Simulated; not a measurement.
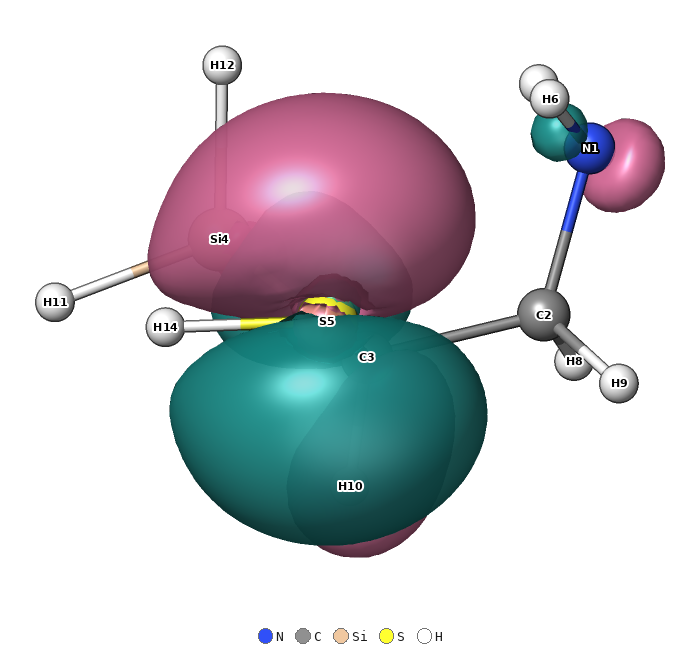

Figure. C2H9NSSi (SMILES NCC([SiH3])S). The HOMO−1 at ±0.1 Å⁻³ᐟ² (teal and pink are the two phases), seen at an oblique angle.

These are results of an electronic-structure code, RKS PBE/def2-SVP, not measurements.

Input file:

```
crystal:
  periodic: [false, false, false]
  atoms:
    - { symbol: "N", position_ang: [-0.1159, 1.3415, 1.4032] }
    - { symbol: C, position_ang: [-0.8782, 0.9116, 0.2007] }
    - { symbol: C, position_ang: [-0.1128, -0.0809, -0.6793] }
    - { symbol: Si, position_ang: [0.3068, -1.7579, 0.079] }
    - { symbol: S, position_ang: [1.5306, 0.6317, -1.2175] }
    - { symbol: H, position_ang: [0.73086, 0.79561, 1.45919] }
    - { symbol: H, position_ang: [-0.65986, 0.98011, 2.24297] }
    - { symbol: H, position_ang: [-1.7838, 0.4816, 0.5138] }
    - { symbol: H, position_ang: [-1.1318, 1.8052, -0.3668] }
    - { symbol: H, position_ang: [-0.6541, -0.2421, -1.5605] }
    - { symbol: H, position_ang: [0.8566, -2.6504, -0.9149] }
    - { symbol: H, position_ang: [1.1489, -1.7268, 1.2846] }
    - { symbol: H, position_ang: [-1.1047, -2.3828, 0.4436] }
    - { symbol: H, position_ang: [1.8272, -0.3071, -2.0658] }
basis:
  gaussian: { orbitals: def2-SVP }
hamiltonian:
  xc: pbe
relax:
  f_tol: 0.015
  max_steps: 40
output:
  orbitals: {}
```

Command:

```sh
dft run input.yaml --threads 2 --pin off --max-ram 3072MiB --backend cpu --events-out ev --progress --plain --runs-dir out
```

The fields are those of the relaxed geometry.

### Describe this orbital and give its energy.

It lies mainly on S5 (about 75 %) and C3 (about 5 %); largely a lone pair of S5. Its energy is −5.53 eV.

The PBE/def2-SVP relaxation behind this (14 atoms in its input) took 23 s of wall time on 2 threads of Intel Xeon Platinum 8488C (Sapphire Rapids), with a peak memory of 0.2 GiB. The host was shared, so the time is rough. The program was a development build.
